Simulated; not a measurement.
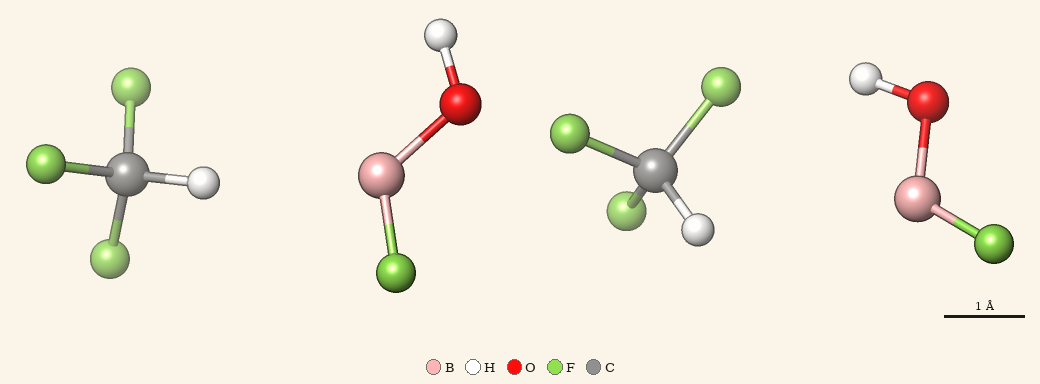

Two geometries of CH2BF4O (multiplicity 2), drawn at one scale. One is the start of a relaxation, the other its converged end. A ball-and-stick model, seen at a tilt.

Theory: UKS B3LYP/def2-SVP. (collinear spin; force threshold 0.03 eV/Å; at most 50 steps)

Which geometry has the lower energy?

The right one is the relaxed one. The run was meant to prepare an end point of a later path (reaction) calculation, from a guessed geometry; whether the relaxed structure still is that end point isn't judged here. The largest move after the best rigid fit is that of an H atom, 1.40 Å. Largest moves by element: H 1.40 Å, F 1.14 Å, O 0.75 Å, B 0.41 Å, C 0.12 Å. Among the contacts that change: C–F 1.339 → 1.358 Å, C–H 1.110 → 1.103 Å, C–F 1.335 → 1.328 Å. Over 22 accepted moves (24 points after the start) the energy falls by 13.6 kJ/mol. Largest force component: 0.14 eV/Å at the start, 0.014 eV/Å at the end. The line search rejected the trial steps at points 2, 5 of the run, counted from 0.

Limits of the set-up: the start holds two separate molecules, 2.4 Å apart at their closest, whose relative position is a soft coordinate and is computed without a dispersion correction.

Time and hardware: the B3LYP/def2-SVP relaxation behind this (9 atoms in its input) took 46 s on 4 threads of Arm Neoverse V2, with a peak memory of 0.34 GiB. The command was `dft run input.yaml --threads 4 --pin off --max-ram 5120MiB --backend cpu --events-out ev --progress --plain --runs-dir out`. The host was shared, and the program was a development build.
